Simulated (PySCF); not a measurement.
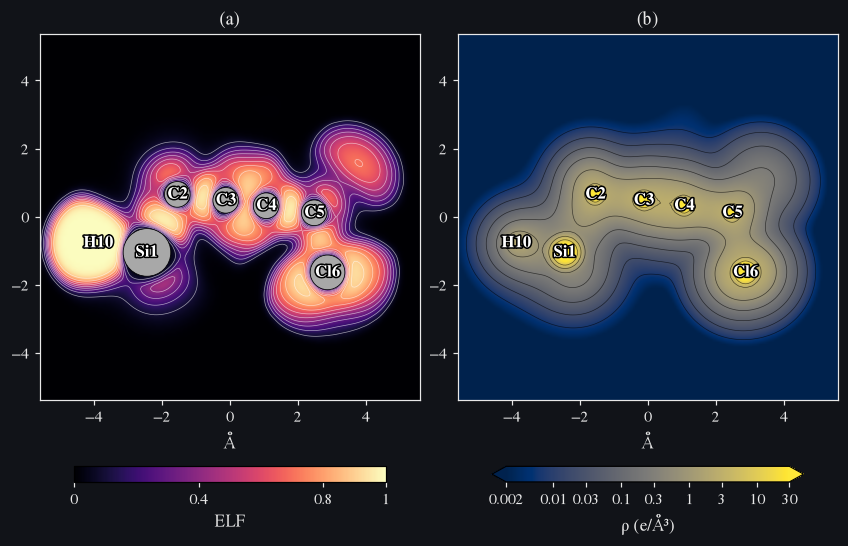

Figure. C4H18Cl2N4Si (SMILES [SiH3]CC#CC(Cl)Cl.N.N.N.N). (a) electron localisation function; (b) electron density on the plane of atoms Si1, C2 and C3. Grey discs cover the atomic cores in the ELF map.

Geometry: GFN2-xTB.

Level of theory: PBE0-D3(BJ)/def2-SVP, SCF density, gas phase in PySCF 2.14.0.

Input file:

```
{"job": {"kind": "inter", "xc": "PBE0", "basis": "def2-SVP", "disp": "d3bj", "pairs": false}, "charge": 0, "multiplicity": 1, "parts": [{"atoms": "0-12", "charge": 0, "multiplicity": 1}, {"atoms": "13-16", "charge": 0, "multiplicity": 1}, {"atoms": "17-20", "charge": 0, "multiplicity": 1}, {"atoms": "21-24", "charge": 0, "multiplicity": 1}, {"atoms": "25-28", "charge": 0, "multiplicity": 1}]}
Si     2.335059     0.519237     1.430411
C      0.588543    -0.262021     1.232492
C      0.274508    -0.450558    -0.153671
C      0.051929    -0.666275    -1.311929
C     -0.198499    -0.912106    -2.697514
Cl     1.088343    -0.159464    -3.712835
Cl    -1.795067    -0.251434    -3.194622
H      3.335217    -0.376089     0.854680
H      2.354012     1.823156     0.760040
H      2.560502     0.690191     2.870703
H     -0.169516     0.377061     1.691834
H      0.561557    -1.239719     1.725239
H     -0.203270    -1.977731    -2.925966
N      2.714984    -2.798111    -1.375116
H      2.474235    -1.837151    -1.612128
H      3.625849    -2.992637    -1.771634
H      2.038877    -3.401846    -1.855782
N     -1.014759    -3.719524    -0.272385
H     -1.516202    -2.849079    -0.383572
H     -1.599761    -4.337709     0.274027
H     -0.187018    -3.515283     0.287671
N      1.631437    -3.480162     1.287776
H      1.751405    -4.497225     1.311013
H      2.009594    -3.163468     0.394924
H      2.256460    -3.119720     1.996994
N      0.560615    -4.494473    -2.623871
H     -0.079575    -4.268810    -1.852148
H      0.061246    -4.353432    -3.505781
H      0.752528    -5.486134    -2.551377
```

Run with:

```sh
OMP_NUM_THREADS=1 python cluster_run.py task.json out
```

What does the map show?

Answer.
- Atoms in the plane: Si, C, Cl and H.
- C–C (1.20 Å): ρ is about 2.7 e/Å³ halfway; the ELF peaks at about 0.80 between the atoms (a short, multiple covalent bond).
- C–Cl (1.80 Å): the density is about 1.3 e/Å³ at the midpoint; the ELF peaks at about 0.90 between the atoms; a shared electron pair.
- C–Si (1.92 Å): ρ at the midpoint is about 0.88 e/Å³; the ELF peaks at about 0.95 between the atoms, as expected for localised, covalent bonding.
- Si–H (1.47 Å): ρ at the midpoint is about 0.78 e/Å³; the ELF climbs to about 1 towards the hydrogen, as it does in any bond to H.
- The ELF also peaks beside Cl6, away from the bonds: lone-pair regions.

Run time: the PySCF run behind this (29 atoms in its input) took 2.1 min on one thread of Intel Xeon 6975P-C, with a peak memory of 1 GiB. The host was shared with other jobs, which can slow a run.
